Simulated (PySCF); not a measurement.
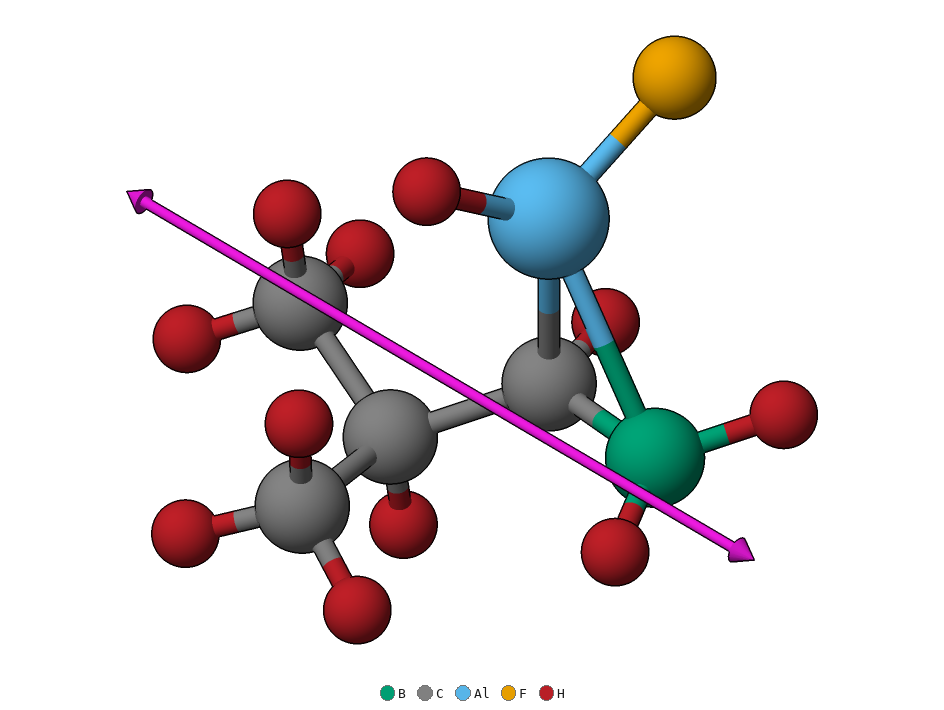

The double arrow shows the direction of the transition dipole to excited singlet state 6 (its length means nothing). Computed geometry: GFN2-xTB optimisation. No frequency run is at hand to confirm it as a minimum. Properties computed with TDDFT CAM-B3LYP/def2-SVPD, vertical, gas phase, core orbitals frozen in the response (PySCF 2.14.0).

Give its energy, strength and character.

Answer. 7.21 eV (172 nm), oscillator strength 0.11, mainly HOMO−5 → LUMO (weight 0.51); transition dipole 1.99 D.

The geometry is semi-empirical. Around Al, B such bond lengths and angles can be off by a tenth of an ångström or more and by several degrees, and values that hang on the shape move with them.

Run time: the TDDFT CAM-B3LYP/def2-SVPD run behind this (18 atoms in its input) took 1.7 min of wall time on one thread of Arm Neoverse N1, with a peak memory of 1.1 GiB. The host was shared with other jobs.
